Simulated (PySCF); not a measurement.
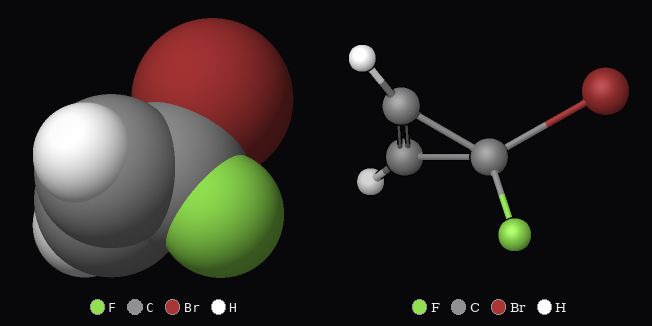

Both panels show the same species.

The computed structure is the end point of a PBE0-D3(BJ)/def2-SVP optimisation. No frequency run is at hand to confirm it as a minimum.

**What is the molecular formula?**

C3H2BrF, 7 atoms: 3 carbon, 2 hydrogen, 1 bromine and 1 fluorine.

**What is its SMILES?**

FC1(Br)C=C1

Cost: the PBE0-D3(BJ)/def2-SVP geometry optimisation behind this (7 atoms in its input) took 37 s of wall time on one thread (processor not recorded).
